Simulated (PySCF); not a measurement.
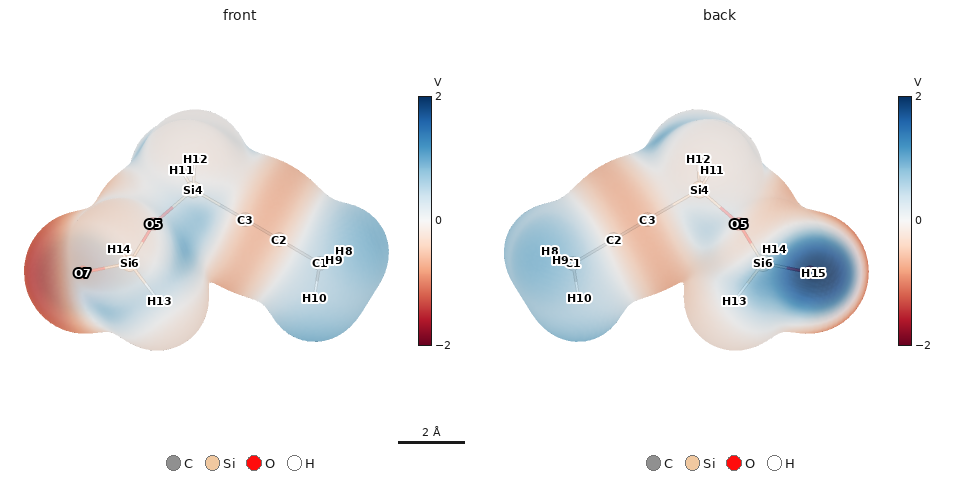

Figure. C$_{3}$H$_{8}$O$_{2}$Si$_{2}$. The electrostatic potential painted on the density surface at 0.001 e/bohr³, seen from the front and from behind; the colour scale runs from red (negative) to blue (positive).

Geometry: GFN2-xTB.

Level of theory: PySCF, PBE0/pcSseg-1, SCF density, gas phase, non-relativistic.

```xyz
15

C     2.9568   -1.8769   -0.1626
C     2.0220   -0.8065   -0.4310
C     1.2408    0.0844   -0.6528
Si    0.0333    1.4436   -0.9780
O    -1.4013    1.0673   -0.3177
Si   -2.3729    0.6158    0.8977
O    -3.8970    0.5589    0.3509
H     3.8400   -1.4841    0.3414
H     3.2630   -2.3480   -1.0966
H     2.4892   -2.6268    0.4754
H    -0.2641    1.5518   -2.4075
H     0.5079    2.6834   -0.3600
H    -1.9079   -0.6960    1.3379
H    -2.4126    1.6493    1.9173
H    -4.1016    0.1917   -0.5052
```

Question: Where is the surface potential most negative and most positive?

Answer: The most negative region (about −1.3 V) lies over O7, the most positive (about +1.9 V) over H15. O7 is a likely acceptor of a hydrogen bond.

Question: How polar is the molecule by this calculation?

Answer: Its dipole moment is 2.66 D.

Run time: the PBE0/pcSseg-1 NMR shielding run behind this (15 atoms in its input) took 58 s of wall time on one thread of Arm Neoverse N1, with a peak memory of 0.78 GiB. The host was shared with other jobs, which can slow a run.
